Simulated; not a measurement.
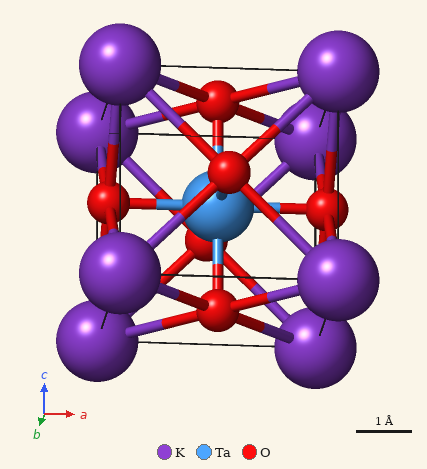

The crystal in a ball-and-stick representation, seen from a general direction. The frame is the conventional unit cell; atoms at its boundary are shown with their periodic copies.

KTaO₃, space group Pm-3m (No. 221), a = 3.99 Å, b = 3.99 Å, c = 3.99 Å, α = 90.00°, β = 90.00°, γ = 90.00°.

Calculation details: DFT, r2SCAN, plane waves, PAW; a cutoff energy of 500 eV, 6×6×6 k-points, no spin polarisation.

### Predict the gap.

A semiconductor at this level, with a gap of 2.63 eV, indirect; the smallest direct gap is 3.26 eV.

### Give the pressure and its sign.

The computed pressure is 0.0 GPa, close to zero.

Its origin is a structure type filled with these elements by a generator (whether the compound takes this form wasn't checked). Earlier steps of the study may have refined or changed the cell and positions. A calculation with the program used it as input.

Run time: the r2SCAN single point behind this (5 atoms in its input) needed 1.9 s (wall time) on 4 threads of Arm Neoverse V1, with a peak memory of 0.48 GiB. The host was shared with other jobs. The program was a development build.
